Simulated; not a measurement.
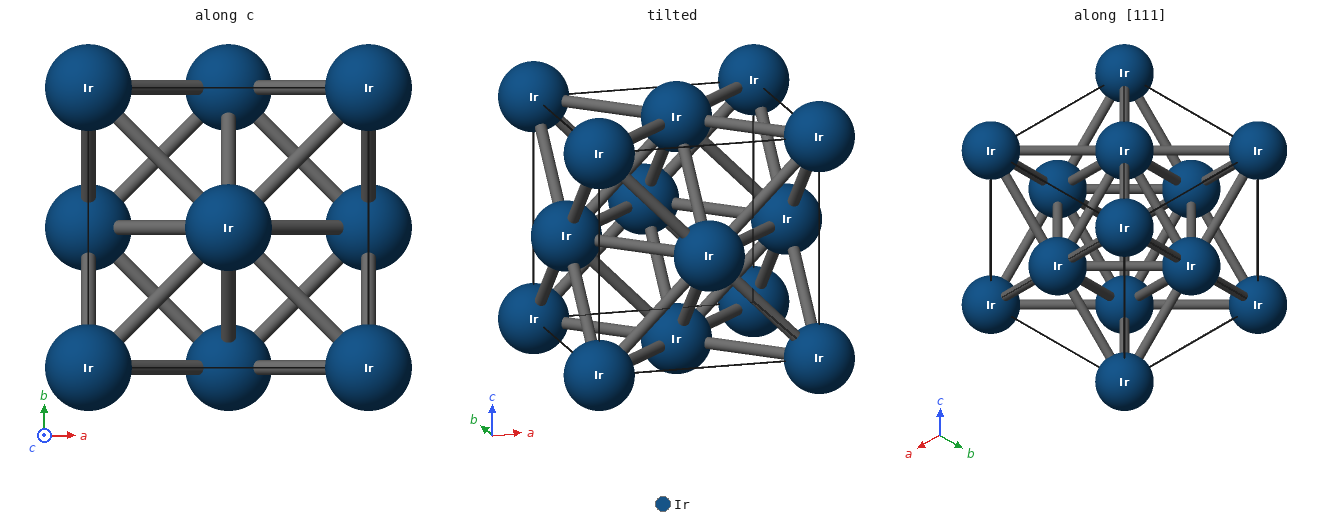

Ball-and-stick model, viewed along the c axis, slightly off an axis and along [111]. One conventional unit cell is outlined, and atoms on its boundary appear in each equivalent place.

Size of the cell: a = 3.79 Å, b = 3.79 Å, c = 3.79 Å, α = 90.00°, β = 90.00°, γ = 90.00°.

Treated as bonds: Ir–Ir up to 3.00 Å (cut-off distances).

> How many atoms does the cell contain?

4 (iridium), counting shared atoms by their share.

> Give the prototype.

Face-centred cubic (Cu type).

> What do the bonds build: molecules, chains, layers or a framework?

The bonds build a three-dimensional framework.

Source of the structure: the standard structure of this element. Earlier steps of the study, as a rule a relaxation of our own, may have changed the cell and positions, so they can lie some per cent off the listed ones. It was run through an electronic-structure code as a DFT input.

At this level of theory the run's own cell isn't at rest (compressed, at 29 GPa), so its distances can differ from those at equilibrium, the more so the softer the solid.

Time and hardware: a run of the PBE single point with spin-orbit coupling behind this took 1.5 s on 4 threads of Intel Xeon Platinum 8259CL (Skylake/Cascade Lake), with a peak memory of 0.38 GiB. The host was shared with other jobs. The program was a development build.
